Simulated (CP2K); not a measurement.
**C2HF (fluoroacetylene) at r2SCAN/TZV2P-MOLOPT-SCAN-GTH (core potential)**

Aim: the energy change on altering one bond length of C2HF (fluoroacetylene) at r2SCAN/TZV2P-MOLOPT-SCAN-GTH (core potential), from 2 runs. 

Program for the calculation: CP2K 2026.2.

1 further run of the same task is left out (set aside as unsound or not needed).

### 1 The molecule

The species is C2HF (4 atoms), meant as a singlet with charge 0. As SMILES, `C#CF`. Geometry: relaxed at PBE0-D4/def2-TZVP.

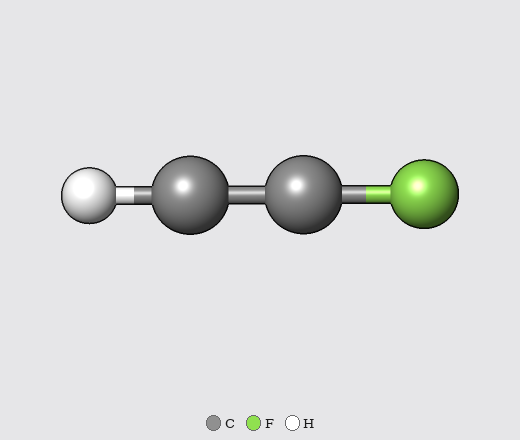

The structure, seen from a chosen angle (carbon grey, fluorine green, hydrogen white).

### 2 A single-point energy at r2SCAN/TZV2P-MOLOPT-SCAN-GTH (core potential)

Input file calc.inp:

```
&force_eval
    method QS
    &dft
        basis_set_file_name BASIS_MOLOPT_UZH
        potential_file_name POTENTIAL_UZH
        &qs
            method GPW
            eps_default 1.0E-10
        &end qs
        &mgrid
            cutoff 550
            rel_cutoff 50
            ngrids 4
        &end mgrid
        &poisson
            periodic NONE
            poisson_solver MULTIPOLE
        &end poisson
        &scf
            scf_guess ATOMIC
            eps_scf 1.0E-06
            max_scf 100
            added_mos 10
            &diagonalization
                algorithm STANDARD
            &end diagonalization
            &mixing
                method BROYDEN_MIXING
                alpha 0.4
                nbuffer 8
            &end mixing
        &end scf
        &xc
            &xc_functional
                &mgga_x_r2scan
                &end mgga_x_r2scan
                &mgga_c_r2scan
                &end mgga_c_r2scan
            &end xc_functional
        &end xc
        &print
            &moments
                periodic F
                reference COM
                max_moment 1
            &end moments
            &mo ON
                energies T
                occupation_numbers T
                ndigits 6
                &each
                    qs_scf 0
                &end each
                add_last NUMERIC
            &end mo
            &hirshfeld OFF
            &end hirshfeld
        &end print
    &end dft
    &subsys
        &cell
            abc 9 9.5 8.6
            periodic NONE
        &end cell
        &coord
            C     -0.361030     0.453110    -0.290220
            C      0.303270    -0.380840     0.243810
            F      1.010600    -1.269010     0.812300
            H     -0.952830     1.196740    -0.765890
        &end coord
        &topology
            &center_coordinates
            &end center_coordinates
        &end topology
        &kind C
            basis_set TZV2P-MOLOPT-SCAN-GTH-q4
            potential GTH-SCAN-q4
        &end kind
        &kind F
            basis_set TZV2P-MOLOPT-SCAN-GTH-q7
            potential GTH-SCAN-q7
        &end kind
        &kind H
            basis_set TZV2P-MOLOPT-SCAN-GTH-q1
            potential GTH-SCAN-q1
        &end kind
    &end subsys
&end force_eval
&global
    project calc
    run_type ENERGY
    print_level MEDIUM
&end global
```

Run with:

```bash
OMP_NUM_THREADS=1 cp2k.psmp -i calc.inp > calc.out 2>&1
```

The log of the run:

```text
CP2K| version string:                                       CP2K version 2026.2
[...]
 GLOBAL| Method name                                                        CP2K
[...]
 GLOBAL| Run type                                                         ENERGY
[...]
 DFT| Spin restricted Kohn-Sham (RKS) calculation                            RKS
 DFT| Multiplicity                                                             1
[...]
 DFT| Charge                                                                   0
[...]
 FUNCTIONAL| MGGA_X_R2SCAN:
[...]
 FUNCTIONAL| MGGA_C_R2SCAN:
[...]
 QS| Method:                                                                 GPW
[...]
 QS| Density cutoff [a.u.]:                                                275.0
[...]
 QS| Relative density cutoff [a.u.]:                                        25.0
[...]
                             - Atoms:                                          4
[...]
                             - Spherical basis functions:                    101
[...]
 Number of electrons:                                                         16
[...]
     1 NoMix/Diag. 0.40E+00    1.6     1.06010817       -35.8317751217 -3.58E+01
[...]
    23 Broy./Diag. 0.40E+00    2.1     0.00000013       -36.0410001215  9.76E-08
  *** SCF run converged in    23 steps ***
[...]
  Overlap energy of the core charge distribution:               0.00001457213928
  Self energy of the core charge distribution:                -93.10236265272161
  Core Hamiltonian energy:                                     26.79550959899151
  Hartree energy:                                              38.63693146678659
  Exchange-correlation energy:                                 -8.37109310669513
  Total energy:                                               -36.04100012149937
[...]
                     Mulliken Population Analysis
 #  Atom  Element  Kind  Atomic population                           Net charge
       1     C        1          4.545538                             -0.545538
       2     C        1          3.498600                              0.501400
       3     F        2          7.148121                             -0.148121
       4     H        3          0.807740                              0.192260
 # Total charge                             16.000000                 -0.000000
[...]
  Dipole moment [Debye]
    X= -0.2564627E+00 Y=  0.3249185E+00 Z= -0.2075278E+00  Total=      0.4630475
 ENERGY| Total FORCE_EVAL ( QS ) energy [hartree]            -36.041000121499366
[...]
```

Wall time 48 s (1 thread of Arm Neoverse V2, shared host); peak memory 1.6 GiB.

### 3 The distorted shape

Input file molecule.inp:

```
&GLOBAL
  PROJECT molecule
  RUN_TYPE ENERGY
  PRINT_LEVEL MEDIUM
&END GLOBAL

&FORCE_EVAL
  METHOD Quickstep
  &DFT
    BASIS_SET_FILE_NAME BASIS_MOLOPT_UZH
    POTENTIAL_FILE_NAME POTENTIAL_UZH
    CHARGE 0
    MULTIPLICITY 1
    ! Quickstep
    &QS
      METHOD GPW
      EPS_DEFAULT 1.0E-10
    &END QS
    &MGRID
      CUTOFF 550
      REL_CUTOFF 50
      NGRIDS 4
    &END MGRID
    ! cluster boundary conditions
    &POISSON
      PERIODIC NONE
      POISSON_SOLVER MULTIPOLE
    &END POISSON
    ! SCF settings
    &SCF
      SCF_GUESS ATOMIC
      EPS_SCF 1.0E-06
      MAX_SCF 150
      ADDED_MOS 3
      &DIAGONALIZATION
        ALGORITHM STANDARD
      &END DIAGONALIZATION
      &MIXING
        METHOD BROYDEN_MIXING
        ALPHA 0.4
        NBUFFER 4
      &END MIXING
    &END SCF
    &XC
      &XC_FUNCTIONAL
        &MGGA_X_R2SCAN
        &END MGGA_X_R2SCAN
        &MGGA_C_R2SCAN
        &END MGGA_C_R2SCAN
      &END XC_FUNCTIONAL
    &END XC
    &PRINT
      &MOMENTS
        PERIODIC F
        REFERENCE COM
        MAX_MOMENT 1
      &END MOMENTS
      &MO ON
        ENERGIES T
        OCCUPATION_NUMBERS T
        NDIGITS 6
        &EACH
          QS_SCF 0
        &END EACH
        ADD_LAST NUMERIC
      &END MO
      &HIRSHFELD OFF
      &END HIRSHFELD
    &END PRINT
  &END DFT
  &SUBSYS
    &CELL
      ABC [angstrom] 9.7 10.4 9.1
      PERIODIC NONE
    &END CELL
    &COORD
      C      0.349136    -0.439254     0.280589
      C      1.013436    -1.273204     0.814619
      F      1.720766    -2.161374     1.383109
      H     -0.952830     1.196740    -0.765890
    &END COORD
    &TOPOLOGY
      &CENTER_COORDINATES
      &END CENTER_COORDINATES
    &END TOPOLOGY
    &KIND C
      BASIS_SET TZV2P-MOLOPT-SCAN-GTH-q4
      POTENTIAL GTH-SCAN-q4
    &END KIND
    &KIND F
      BASIS_SET TZV2P-MOLOPT-SCAN-GTH-q7
      POTENTIAL GTH-SCAN-q7
    &END KIND
    &KIND H
      BASIS_SET TZV2P-MOLOPT-SCAN-GTH-q1
      POTENTIAL GTH-SCAN-q1
    &END KIND
  &END SUBSYS
&END FORCE_EVAL
```

Run with:

```bash
OMP_NUM_THREADS=1 cp2k.psmp -i molecule.inp > molecule.out 2>&1
```

The log of the run:

```text
CP2K| version string:                                       CP2K version 2026.2
[...]
 GLOBAL| Method name                                                        CP2K
[...]
 GLOBAL| Run type                                                         ENERGY
[...]
 DFT| Spin restricted Kohn-Sham (RKS) calculation                            RKS
 DFT| Multiplicity                                                             1
[...]
 DFT| Charge                                                                   0
[...]
 FUNCTIONAL| MGGA_X_R2SCAN:
[...]
 FUNCTIONAL| MGGA_C_R2SCAN:
[...]
 QS| Method:                                                                 GPW
[...]
 QS| Density cutoff [a.u.]:                                                275.0
[...]
 QS| Relative density cutoff [a.u.]:                                        25.0
[...]
                             - Atoms:                                          4
[...]
                             - Spherical basis functions:                    101
[...]
 Number of electrons:                                                         16
[...]
     1 NoMix/Diag. 0.40E+00    2.0     1.46392673       -35.7077326378 -3.57E+01
[...]
    26 Broy./Diag. 0.40E+00    2.6     0.00000076       -35.8247363159 -1.17E-07
  *** SCF run converged in    26 steps ***
[...]
  Overlap energy of the core charge distribution:               0.00001403453152
  Self energy of the core charge distribution:                -93.10236265272161
  Core Hamiltonian energy:                                     26.43070489336426
  Hartree energy:                                              39.01217339025008
  Exchange-correlation energy:                                 -8.16526598129064
  Total energy:                                               -35.82473631586638
[...]
                     Mulliken Population Analysis
 #  Atom  Element  Kind  Atomic population                           Net charge
       1     C        1          4.293881                             -0.293881
       2     C        1          3.876170                              0.123830
       3     F        2          7.135965                             -0.135965
       4     H        3          0.693984                              0.306016
 # Total charge                             16.000000                  0.000000
[...]
  Dipole moment [Debye]
    X= -0.1036905E+01 Y=  0.1302822E+01 Z= -0.8351001E+00  Total=      1.8627693
 ENERGY| Total FORCE_EVAL ( QS ) energy [hartree]            -35.824736315866382
[...]
```

Wall time 67 s (1 thread of Arm Neoverse V2, shared host); peak memory 1.8 GiB.

### 4 Results

At r2SCAN/TZV2P-MOLOPT-SCAN-GTH (core potential):

| quantity | value |
| --- | --- |
| first shape: total energy | -36.04100 Eh |
| first shape: dipole moment | 0.46 D |
| first shape: HOMO energy | -7.21 eV |
| first shape: LUMO energy | 0.82 eV |
| first shape: HOMO–LUMO gap | 8.04 eV |
| distorted shape: total energy | -35.82474 Eh |
| distorted shape: dipole moment | 1.86 D |
| distorted shape: HOMO energy | -6.96 eV |
| distorted shape: LUMO energy | -6.24 eV |
| distorted shape: HOMO–LUMO gap | 0.72 eV |
| energy change with the C1–H4 bond stretched from 1.063 to 2.338 Å | 5.885 eV |

In words: One bond (distorted shape) is far stretched, which a spin-restricted single reference describes badly; a broken-symmetry solution may lie lower. With the C1–H4 bond stretched from 1.063 to 2.338 Å the energy rises by 5.88 eV (568 kJ/mol). The first shape isn't relaxed at this level, so the change isn't measured from a minimum. A restricted reference can't describe the breaking bond well at this length.
